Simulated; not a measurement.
# GaSb: phonon dispersion

GaSb (space group P6₃/mmc, No. 194); a = 4.716 Å and c = 5.766 Å. The phonons were computed with PBEsol from force constants that density-functional perturbation theory gave on 3 × 3 × 2 wavevectors (a plane-wave cutoff of 420 eV and 12 × 12 × 6 k-points), at the computed lattice constants. The density of states is smoothed a little.

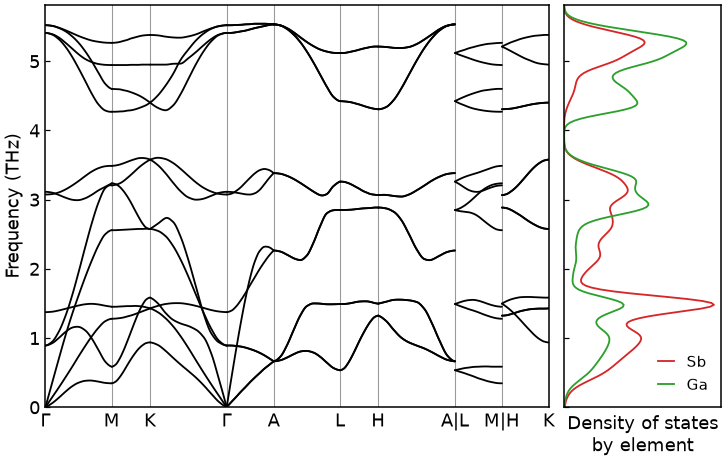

With four atoms in the primitive cell there are 12 branches, three of them acoustic. Between 3.60 and 4.27 THz there are no modes; this gap parts the lower 8 branches from the upper 4. Sb has most of the kinetic energy under the gap (about 60 %), Ga over it (about 70 %). Along Γ–A, for example, the two lowest branches coincide: they are the transverse acoustic pair, which reaches 0.66 THz at A. With these modes the heat capacity at 300 K is 98 % of the Dulong–Petit value. The zero-point energy comes to 18.4 meV per atom.

The structure was drawn up for calculations; no measured crystal of this kind stands behind it.

Run time: 15 min on 4 threads of Arm Neoverse V2, shared host (DFPT phonons, PBEsol, GaSb, 4 atoms, k-mesh 12×12×6, cutoff 420 eV, q-mesh 3×3×2).
